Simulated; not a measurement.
# CaSiB3: a trial structure relaxed

Where does CaSiB3 go from the start given, CeGa3Cu type (I4mm, No. 107)?

Computed with an electronic-structure code (DFT PBE, scalar-relativistic, plane waves, PAW, unless a step's input says otherwise).

1 further run of the same task is left out (it didn't finish).

## 1. Starting point

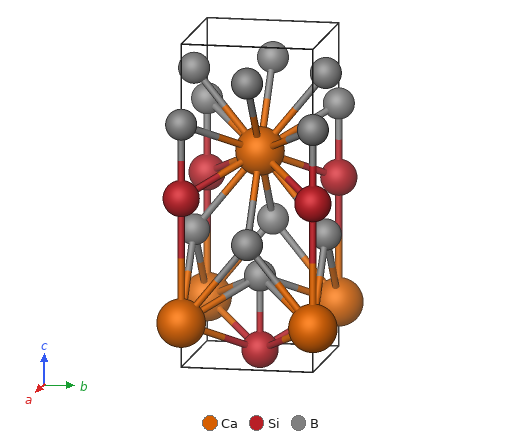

Start, viewed slightly off an axis; calcium orange, silicon red, boron grey. Atoms on the faces are drawn again on the opposite ones. The cell drawn here is the conventional one.

Structure file:

```
Ca Si B
1.0
    -1.83683    1.83683    4.51229
     1.83683   -1.83683    4.51229
     1.83683    1.83683   -4.51229
Ca Si B
1 1 3
Direct
  0.13650 0.13650 0.00000
  0.52210 0.52210 0.00000
  0.88580 0.38580 0.50000
  0.38580 0.88580 0.50000
  0.75040 0.75040 0.00000
```

## 2. A first look at the start

The input, input.yaml:

```yaml
crystal:
  lattice:
    - [-1.8368293042, 1.8368293042, 4.5122872441]
    - [1.8368293042, -1.8368293042, 4.5122872441]
    - [1.8368293042, 1.8368293042, -4.5122872441]
  atoms:
    - { symbol: Ca, position: [0.1365, 0.1365, 0.0] }
    - { symbol: Si, position: [0.5221, 0.5221, 0.0] }
    - { symbol: B, position: [0.8858, 0.3858, 0.5] }
    - { symbol: B, position: [0.3858, 0.8858, 0.5] }
    - { symbol: B, position: [0.7504, 0.7504, 0.0] }
basis:
  ecutwfc: 420
kpoints:
  mp_grid: { grid: [8, 8, 8] }
hamiltonian:
  xc: pbe
scf:
  occupations: { method: gaussian, width: 0.1 }
  lower_state_search: "off"
output:
  forces: true
  stress: true
  eigenvalues: true
```

Command:

```
$ dft run input.yaml --threads 1 --pin off --max-ram 2560MiB --backend cpu --events-out ev --progress --plain --runs-dir out
```

Log (excerpt; [...] marks lines left out):

```text
[...]
SCF converged after 6 iterations
Free energy (F): -2918.070207 eV
[...]
E sigma→0 (E₀):  -2918.068120 eV
Entropy (-TS):   -0.004173 eV (-0.835 meV/atom)
Fermi energy:    10.326279 eV
[...]
--- Forces (eV/Å), atoms counted from 1 ---
  atom   1  Ca    -0.00000000    -0.00000000     1.04135616
  atom   2  Si    -0.00000000    -0.00000000    -2.92343304
  atom   3  B      0.00000000     0.00000000    -0.54400785
  atom   4  B     -0.00000000    -0.00000000    -0.54400785
  atom   5  B      0.00000000    -0.00000000     2.97014167
[...]
--- Stress (GPa, compression-positive) ---
       -3.625001      -0.000000       0.000000
       -0.000000      -3.625001       0.000000
        0.000000       0.000000     -27.335465
  P = ⅓ Tr σ = -11.5285 GPa (-115.285 kbar)
--- Band table (eV; the first three rows and the last of 59) ---
  k-point 0: bands = ["-30.5284", "-11.6659", "-11.5997", "-11.5997", "-2.9199", "3.0178", "3.5881", "5.9657", "5.9657", "7.2440", "8.9625", "9.4120", "9.4120", "11.5363", "13.7008", "14.6591", "14.6591"]
[...]
```

Run time: 6.8 s. Hardware: 1 thread of Arm Neoverse V1, shared host; peak memory 0.35 GiB.

Read-out: pressure -11.5 GPa, largest force 2.97 eV/Å, gap on this mesh none (metal). Stress or forces are large, so a loose relaxation on a coarse mesh comes first.

(Part 1 of 3 ends here.)
